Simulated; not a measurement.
**V(100) / 1 layer Au(100) / V(100): resistance against film thickness**

How does the resistance across the layers grow with the film in V(100) / 1 layer Au(100) / V(100)?

Program: an electronic-structure code. Level of theory: plane-wave DFT, LDA, PAW files; ballistic transport by layer matching (Landauer), zero bias. Results are calculated unless marked as measured.

## 1. Set-up

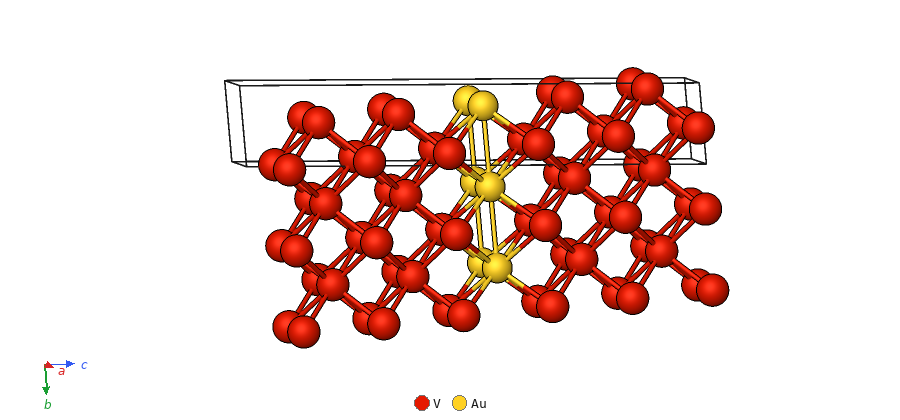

The starting structure, seen from the side, with the c axis across the page (vanadium red, gold yellow). 2×3×1 cells are drawn.

The cell holds 11 atoms: 10 V and 1 Au. Cell: a = 3.026 Å, b = 3.026 Å, c = 17.116 Å, α = 84.9°, β = 84.9°, γ = 90.0°. It derives from V and Au. Regions: lead, 10 atoms (10 V); films, 1 atom (1 Au). The structure is stacked along c, and the current runs across the ab planes.

## 2. With 1 layer

The film is laid into the lead at the lead's in-plane lattice, and the cell closes on the lead's own image. The mesh across the current, 24×24, is finer than the density's, because channels open and close sharply across the zone. Energies from -1 to 1 eV in steps of 0.036 eV cover the slope of the Fermi function at 300 K, so the program can form a conductance.

Contents of input.yaml:

```yaml
crystal:
  lattice:
    - [3.026, 0.0, 0.0]
    - [0.0, 3.026, 0.0]
    - [1.513, 1.513, 16.9819262852]
  atoms:
    - { symbol: V, position: [0.9777263195, 0.9777263195, 0.044547361] }
    - { symbol: V, position: [0.4331789586, 0.4331789586, 0.1336420829] }
    - { symbol: V, position: [0.8886315976, 0.8886315976, 0.2227368048] }
    - { symbol: V, position: [0.3440842366, 0.3440842366, 0.3118315267] }
    - { symbol: V, position: [0.7995368757, 0.7995368757, 0.4009262486] }
    - { symbol: Au, position: [0.25, 0.25, 0.5] }
    - { symbol: V, position: [0.7004631243, 0.7004631243, 0.5990737514] }
    - { symbol: V, position: [0.1559157634, 0.1559157634, 0.6881684733] }
    - { symbol: V, position: [0.6113684024, 0.6113684024, 0.7772631952] }
    - { symbol: V, position: [0.0668210414, 0.0668210414, 0.8663579171] }
    - { symbol: V, position: [0.5222736805, 0.5222736805, 0.955452639] }
kpoints:
  mp_grid: { grid: [12, 12, 3] }
hamiltonian:
  xc: lda
scf:
  occupations: { method: fermi_dirac, width: 0.1 }
output:
  transmission: { leads: [[0, 1]], kmesh: [24, 24], e_range: [-1.0, 1.0], de: 0.036 }
  write_potential: true
  write_density: true
  volumetric_format: npy
  elf: true
```

Run with:

```sh
> dft run input.yaml --threads 4 --pin off --max-ram 8192MiB --backend cpu --events-out ev --progress --plain --runs-dir out
```

Numbers of over 12 decimals in the logs are rounded to 6 here.

The log of the run:

```text
Warning: crystal.symmetry: narrowed to the stabiliser of the k-point mesh — unitary ops 16 → 4; excluded 12 operations that carry a point of the 12×12×3 mesh (shift [0, 0, 0]) off the mesh (the run samples exactly the mesh kpoints.mp_grid names, as under crystal.symmetry.detect: false, and its converged state has the mesh's symmetry, not the crystal's; ε∞, the Born charges and the force constants of a linear response (`dielectric:` by the response, `phonons.method: dfpt`) are averaged over those of the crystal's operations that the state keeps within a tolerance, where `mesh_tensors`, `unaveraged_element` or `gamma_mean_max_change_ev_ang2` stands beside them; [rest of the remark cut]
Engine: dft, aarch64-unknown-linux-gnu
Pseudopotentials: kind: paw
Pseudopotential: V, paw, valence charge 13, recommended cutoff 420 eV (normal), V.paw
Pseudopotential: Au, paw, valence charge 19, recommended cutoff 420 eV (normal), Au.paw
Functional definition: SPW92
  exchange = slater_x
  correlation = pw_c
Crystal: 11 atoms, lattice volume = 155.498 Å³
Basis set: ecut = 420 eV, 2997 PW (Γ)
Bands: 90, of which v1, the nominal top of the filled ones, is band 75 counted from 1 (74 counted from 0)
Symmetry: 4 space group operations
k-points: 121 of 432
Non-local potential: V, projectors of the file, l = 0: 3, l = 1: 2, l = 2: 3, l = 3: 1
Non-local potential: Au, projectors of the file, l = 0: 3, l = 1: 2, l = 2: 2, l = 3: 1
PAW form: soft (Blöchl's): semilocal exchange-correlation on the pseudo side does not see the compensation charge
PAW frozen core: V, regenerated for the run's functional, and the local potential with it (the file was generated under x = pbe(κ = 0.804, μ = 0.219515), c = pbe(β = 0.066725))
PAW frozen core: Au, regenerated for the run's functional, and the local potential with it (the file was generated under x = pbe(κ = 0.804, μ = 0.219515), c = pbe(β = 0.066725))
PAW one-centre angular grid: V, 590 points (default); XC on 64 Gauss nodes
PAW one-centre angular grid: Au, 590 points (default); XC on 64 Gauss nodes
Initial density: superposition of atomic densities (neutral atoms: chi_scale 0, normalization atom), corrected by the library's trained network
Initial wavefunctions: pseudopotential atomic-orbital guess
Functional: x = slater, c = lda
SCF iter   1: F=—  HF=-41469.435257 eV  |F-HF|=—  |Δ(HF+E_count)|=         —  Δρ=4.15e-2  dr2=5.02e1  ethr=1.77e-3  ⟨swp⟩=5.1  Hψ=36038  notcnv=0
preconditioner: auto → Kerker (q_TF=auto, 2.709 Å⁻¹)  [metal: Δε(μ)=0.004 eV  Ē_g=3.558 eV  σ=0.100 eV  W_gap=0.01  n_scr=54 (ndim 8)  ℏωp=23.3 eV  f_vac=0.000  D(μ)=14.68/eV (n_scr^D=162)]
SCF iter   2: F=—  HF=-41469.131378 eV  |F-HF|=—  |Δ(HF+E_count)|=   3.04e-1  Δρ=1.85e-2  dr2=1.24e1  ethr=1.77e-3  ⟨swp⟩=2.1  Hψ=13622  notcnv=0
SCF iter   3: F=—  HF=-41469.039353 eV  |F-HF|=—  |Δ(HF+E_count)|=   9.20e-2  Δρ=4.65e-3  dr2=1.24e-1  ethr=1.77e-3  ⟨swp⟩=2.2  Hψ=15926  notcnv=0
SCF iter   4: F=—  HF=-41469.037736 eV  |F-HF|=—  |Δ(HF+E_count)|=   1.62e-3  Δρ=1.10e-3  dr2=2.80e-2  ethr=8.36e-5  ⟨swp⟩=1.2  Hψ=11996  notcnv=0
SCF iter   5: F=—  HF=-41469.037442 eV  |F-HF|=—  |Δ(HF+E_count)|=   2.93e-4  Δρ=3.44e-4  dr2=5.16e-3  ethr=1.88e-5  ⟨swp⟩=1.0  Hψ=10890  notcnv=0
SCF iter   6: F=—  HF=-41469.037392 eV  |F-HF|=—  |Δ(HF+E_count)|=   5.01e-5  Δρ=1.04e-4  dr2=2.23e-4  ethr=3.47e-6  ⟨swp⟩=1.0  Hψ=10892  notcnv=0
SCF iter   7: F=—  HF=-41469.037387 eV  |F-HF|=—  |Δ(HF+E_count)|=   4.70e-6  Δρ=2.70e-5  dr2=2.61e-6  ethr=1.50e-7  ⟨swp⟩=1.5  Hψ=11090  notcnv=0
SCF iter   8: F=—  HF=-41469.037436 eV  |F-HF|=—  |Δ(HF+E_count)|=   4.92e-5  Δρ=6.70e-6  dr2=4.77e-7  ethr=1.75e-9  ⟨swp⟩=2.0  Hψ=15147  notcnv=0
SCF iter   9: F=-41469.037436 eV  HF=-41469.037436 eV  |F-HF|=1.11e-8  |Δ(HF+E_count)|=   1.82e-8  Δρ=2.00e-6  dr2=1.23e-8  ethr=6.71e-11  ⟨swp⟩=5.0  Hψ=25631  notcnv=0
SCF 1 converged in 9 iterations: F = -41469.037436 eV  dr2 = 1.23e-8
  greatest PAW one-centre occupation: 1.003 electrons in one spin orbital (limit 2), on the Au atom at site 5 (counted from 0), in its partial waves of l = 0
transmission: 348 of 3454 steps passed
transmission: 692 of 3454 steps passed
[...]
transmission: 3454 of 3454 steps passed
SCF converged after 9 iterations
Free energy (F): -41469.037436 eV
Harris-Foulkes:  -41469.037436 eV  (|F-HF|=1.11e-8)
Internal energy: -41468.459720 eV  (E = F + TS)
E sigma→0 (E₀):  -41468.748578 eV
Entropy (-TS):   -0.577716 eV (-52.520 meV/atom)
Fermi energy:    16.370810 eV
--- Per-component energies (eV) ---
  E_band       = -1761.057228
  E_kinetic    = 3956.866089
  E_local      = -11142.447399  (includes V_loc(G=0)·N_el)
  E_nonlocal   = -331.321693
  E_hartree    = 5011.520442
  E_xc         = -1518.082681
  E_vxc        = -1921.198716  (∫ρ·V_xc dr)
  E_paw        = -20034.666741  (= ΣΔE_a)
  E_vpaw       = -2345.996671  (= ΣTr[D̂ρ^β])
  E_aug_tail   = 0.003640  (compensation charges beyond the density's cutoff)
  E_ewald      = -17414.315593
  E_core_change = 3.984216  (= ΣΔE_core)
  E_smearing   = -0.577716  (= −TS)
  E_closure    = 0.000000  (closes the sum)
  Σ components = -41469.037436   (vs F -41469.037436, Δ=0.00e0)
--- Band table (eV; the first three rows and the last of 121) ---
  k-point 0: bands = [... 71 lower, 16.7327, 16.7369, 16.7369, 16.7524, 16.7737, 16.8469, 17.0401, 17.0401, ... 11 higher]
  k-point 1: bands = [... 71 lower, 16.7295, 16.7578, 16.7776, 16.7776, 16.8575, 16.8834, 16.9259, 16.9259, ... 11 higher]
  k-point 2: bands = [... 71 lower, 16.6293, 16.6778, 16.7004, 16.7739, 16.7913, 16.8019, 16.9243, 17.0174, ... 11 higher]
  k-point 120: bands = [... 71 lower, 15.6882, 15.8471, 16.2201, 16.4198, 16.8783, 17.0826, 17.5809, 17.7035, ... 11 higher]
--- Transmission ---
  basis      : 81 plane waves across, 22 finite elements along
  points     : 157, standing for a mesh of 24 x 24
  filling    : by the input's occupations and mesh, since the crystals that have channels conduct as metals do. If one of these is a semiconductor, that mesh has misplaced its level
  energies   : 56 from -1.000000 to 0.980000 eV about the Fermi level, 0.036000 eV apart; the leads are filled to 0.000000 eV, and channels, transmission and decay are at 0.008000 eV
  crystal 0  : V1, at the sites [0, 1], period 1.5130 Å, over 15.13 Å; its Hamiltonian steps by up to 13.8 meV
    offset         : up to 0.0000 Å between an atom of the period and one for which it stands
    filled         : 8.2 meV over the level at which it is neutral
    channels       : 2.519097e0 a spin
    conductance    : 2.1525e15 S/m² at 300 K; may be off by some 0.0 % by where its bands' edges are placed, 3.3 % from the k-mesh, 0.9 % from the distance to neutral
    slowest decay  : 0.0244 /Å at (0.3333, 0.2917)
  junction   : crystal 0 to crystal 0, 0.70 to 16.17 Å
    transmission   : 9.699629e-1 a spin
    conductance    : 8.2193e14 S/m² at 300 K (8.1040e14 on every other point, 8.1967e14 on every other energy)
    error estimate : 0.3 % from the energy spacing and 0.5 % from band edges of the leads and from resonances (wavevectors taken as independent; lower de), 3.3 % from the k-mesh, 8.9 % from the steps of its leads' Hamiltonians or their offsets (lay more layers), 0.0 % from the distance to neutral
    resistance     : 7.5204e-4 Ω µm² beyond half of each lead's own
```

The job ended after 4.8 min (4 threads of Arm Neoverse V2, shared host; peak memory 1.4 GiB).

Reading the cycles: dr2 is the Hartree energy of the density residual (eV), the measure of convergence; HF is the Harris–Foulkes estimate of the energy, which meets the free energy F at convergence.

This run has no spin polarisation, although V can carry a moment.

This step gave:

* free energy: -41469.0374 eV
* energy at zero smearing: -41468.7486 eV
* Fermi energy: 16.37 eV
* cell area: 9.157 Å²
* step of the lead's potential: 13.8 meV
* ballistic conductance of the lead: 2.15e15 S/m²
* estimated errors of the lead's conductance: 0, 3.3, 0.9 % (band edges, k-mesh, distance from neutral)
* lead conductance per cell: 2.544 G₀
* conductance of the junction: 8.22e14 S/m²
* junction conductance per cell: 0.9714 G₀
* estimated errors of the junction's conductance: 0.3, 0.5, 3.3, 8.9, 0 % (energy step, band edges, k-mesh, leads' steps, distance from neutral)
* area resistance that the stack adds (contact term taken off, spin by spin): 0.7520 fΩ m²

Per spin. Table of transmission, zone mean by energy, zero at the Fermi level:

```
energy (eV)  transmission, zone mean
     -1.000                    0.528
     -0.784                    0.640
     -0.604                    0.704
     -0.532                    0.721
     -0.388                    0.667
     -0.208                    0.958
      0.008                    0.970
      0.044                    0.979
      0.188                    0.805
      0.404                    0.482
      0.584                    0.395
      0.800                    0.327
```

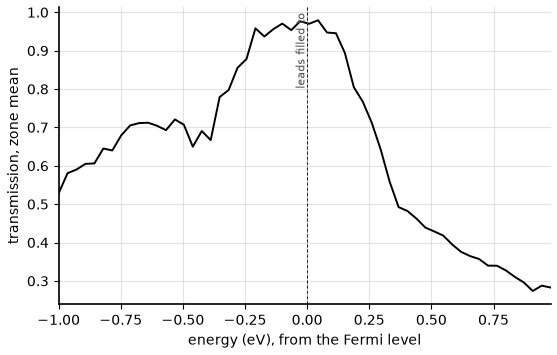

Transmission, zone mean against energy.

Per spin. Open channels, zone mean, lead against energy, zero at the Fermi level:

```
energy (eV)  open channels, zone mean, lead
     -1.000                            1.91
     -0.892                            1.99
     -0.784                            2.07
     -0.640                            2.35
     -0.532                            2.40
     -0.424                            2.33
     -0.316                            2.60
     -0.172                            2.85
     -0.064                            2.75
      0.008                            2.52
      0.044                            2.47
      0.152                            2.14
      0.296                            1.77
      0.404                            1.30
      0.512                            1.19
      0.620                            1.12
      0.764                            1.06
      0.872                            1.05
      0.980                            1.10
```

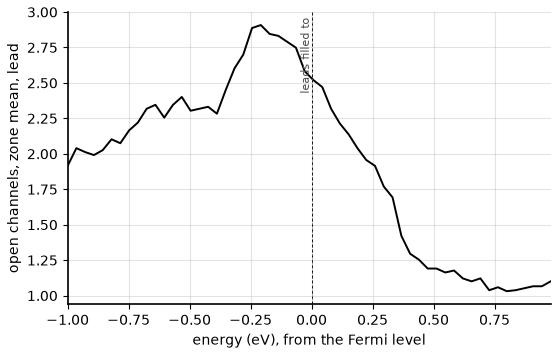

Open channels, zone mean, lead against energy.

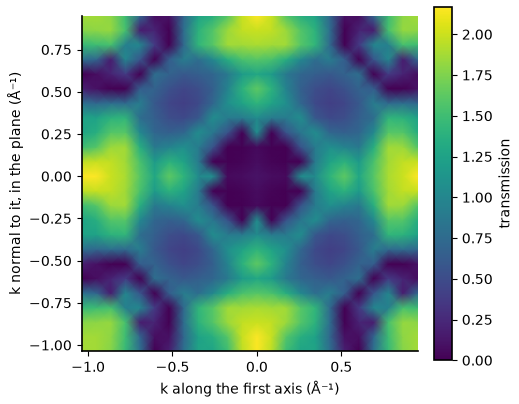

Transmission over k1 and k2. At 0.0080 eV from the Fermi level.

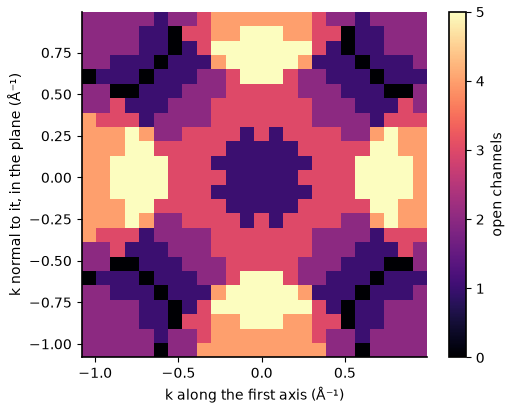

Open channels over k1 and k2. At 0.0080 eV from the Fermi level.

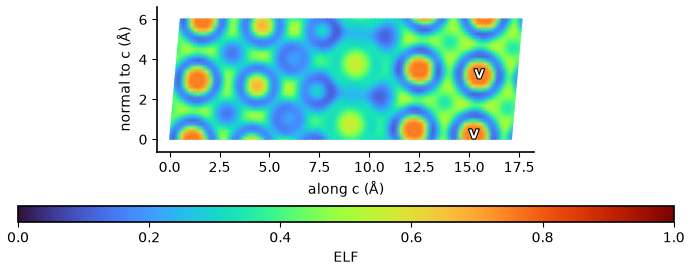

ELF in the ca plane at fractional y = 0.067, with atoms of V within 0.2 Å of it. It is the smooth field of the valence electrons, not physical close to the nuclei.

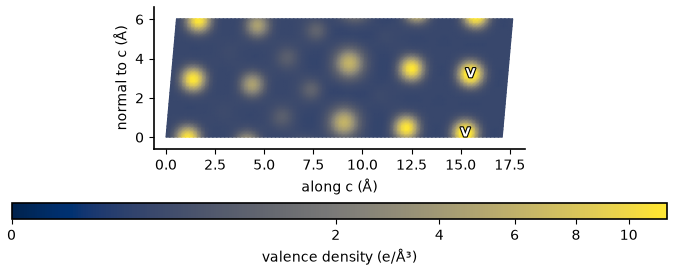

Valence density in the ca plane at fractional y = 0.067, with atoms of V within 0.2 Å of it. It is the smooth field of the valence electrons, not physical close to the nuclei. The colour scale is stretched toward low values.

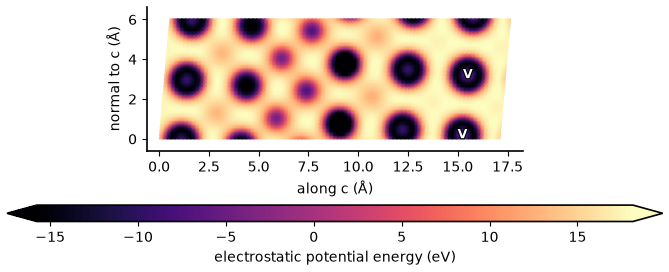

Electrostatic potential energy in the ca plane at fractional y = 0.067, with atoms of V within 0.2 Å of it. With pseudopotentials it is smooth inside the atoms' cores, unlike the true potential.

The lead's potential steps by 14 meV from period to period, small in itself. The program estimates the junction's conductance to 3.3 % from the k-mesh, 0 % from the leads' distance from neutral and 8.9 % from their steps.

By hand: 1/G − 1/G_lead = 1/0.8219 − 1/2.152 = 0.752 fΩ m² with G in 10¹⁵ S/m².

## 3. With 3 layers, k-mesh 12×12×2, film layers 3

The stack now holds 3 film layers; the k-mesh follows the cell, and the energies span -0.27 to 0.27 eV.

System of this step: V(100) / 3 layers Au(100) / V(100). The cell holds 13 atoms: 10 V and 3 Au. Cell: a = 3.026 Å, b = 3.026 Å, c = 20.796 Å, α = 85.8°, β = 85.8°, γ = 90.0°. It derives from V and Au. Regions: lead, 10 atoms (10 V); films, 3 atoms (3 Au). The structure is stacked along c, and the current runs across the ab planes.

Contents of input.yaml:

```yaml
crystal:
  lattice:
    - [3.026, 0.0, 0.0]
    - [0.0, 3.026, 0.0]
    - [1.513, 1.513, 20.6857788557]
  atoms:
    - { symbol: V, position: [0.9817144908, 0.9817144908, 0.0365710184] }
    - { symbol: V, position: [0.4451434723, 0.4451434723, 0.1097130553] }
    - { symbol: V, position: [0.9085724539, 0.9085724539, 0.1828550922] }
    - { symbol: V, position: [0.3720014355, 0.3720014355, 0.2559971291] }
    - { symbol: V, position: [0.835430417, 0.835430417, 0.329139166] }
    - { symbol: Au, position: [0.2947632719, 0.2947632719, 0.4104734563] }
    - { symbol: Au, position: [0.75, 0.75, 0.5] }
    - { symbol: Au, position: [0.2052367281, 0.2052367281, 0.5895265437] }
    - { symbol: V, position: [0.664569583, 0.664569583, 0.670860834] }
    - { symbol: V, position: [0.1279985645, 0.1279985645, 0.7440028709] }
    - { symbol: V, position: [0.5914275461, 0.5914275461, 0.8171449078] }
    - { symbol: V, position: [0.0548565277, 0.0548565277, 0.8902869447] }
    - { symbol: V, position: [0.5182855092, 0.5182855092, 0.9634289816] }
kpoints:
  mp_grid: { grid: [12, 12, 2] }
hamiltonian:
  xc: lda
scf:
  occupations: { method: fermi_dirac, width: 0.1 }
output:
  transmission:
    leads: [[0, 1]]
    kmesh: [24, 24]
    e_range: [-0.27, 0.27]
    de: 0.036
  write_potential: true
  write_density: true
  volumetric_format: npy
```

The log of the run:

```text
[...]
Crystal: 13 atoms, lattice volume = 189.413 Å³
Basis set: ecut = 420 eV, 3641 PW (Γ)
Bands: 113, of which v1, the nominal top of the filled ones, is band 94 counted from 1 (93 counted from 0)
Symmetry: 4 space group operations
k-points: 86 of 288
[...]
--- Transmission ---
  basis      : 81 plane waves across, 28 finite elements along
  points     : 157, standing for a mesh of 24 x 24
[...]
filled         : 7.3 meV over the level at which it is neutral
    channels       : 2.505208e0 a spin
[...]
slowest decay  : 0.0462 /Å at (-0.3750, 0.2500)
  junction   : crystal 0 to crystal 0, 0.70 to 19.87 Å
    transmission   : 5.766139e-1 a spin
[...]
resistance     : 1.6010e-3 Ω µm² beyond half of each lead's own
[key lines of the parts left out:]
SCF converged after 10 iterations
Free energy (F): -67199.186501 eV
Fermi energy:    17.133781 eV
```

The job ended after 2.5 min (4 threads; peak memory 1.6 GiB; 8.9 min of CPU time).

This step gave:

| Quantity | Value |
| --- | --- |
| free energy | -67199.1865 eV |
| energy at zero smearing | -67198.8968 eV |
| Fermi energy | 17.13 eV |
| step of the lead's potential | 11.3 meV |
| estimated errors of the lead's conductance | 0, 3.3, 0.8 % (band edges, k-mesh, distance from neutral) |
| lead conductance per cell | 2.545 G₀ |
| conductance of the junction | 4.84e14 S/m² |
| junction conductance per cell | 0.5722 G₀ |
| estimated errors of the junction's conductance | 0.3, 0.8, 5.6, 10.3, 0.3 % (energy step, band edges, k-mesh, leads' steps, distance from neutral) |
| area resistance that the stack adds (contact term taken off, spin by spin) | 1.601 fΩ m² |

Per spin. The transmission, zone mean by energy, zero at the Fermi level:

```
energy (eV)  transmission, zone mean
     -0.270                    0.464
     -0.234                    0.490
     -0.198                    0.503
     -0.162                    0.536
     -0.126                    0.567
     -0.090                    0.597
     -0.054                    0.602
     -0.018                    0.566
      0.018                    0.577
      0.054                    0.558
      0.090                    0.578
      0.126                    0.534
      0.162                    0.509
      0.198                    0.484
      0.234                    0.488
      0.270                    0.457
```

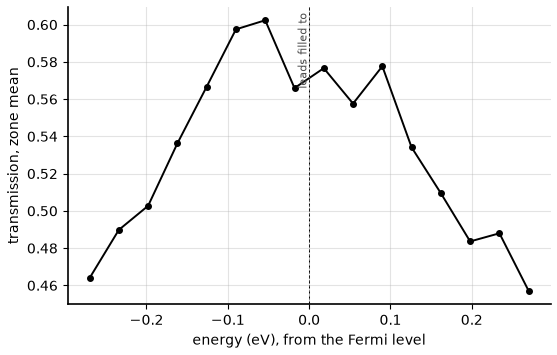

Transmission, zone mean against energy.

The conductance of the junction is 4.8e14 S/m², 41 % under the 8.2e14 S/m² of the last finished run.

(Continued in part 2 of 2.)

[Logs are printed without paths, hosts, clocks, repeated set-up lines and the standing remarks that a program may print on its own settings, such as how far it seeks lower states.]

[Hosts, paths, dates, database ids (printed as entryN), source tags and the programs' standing remarks are cut or masked in the printed files.]
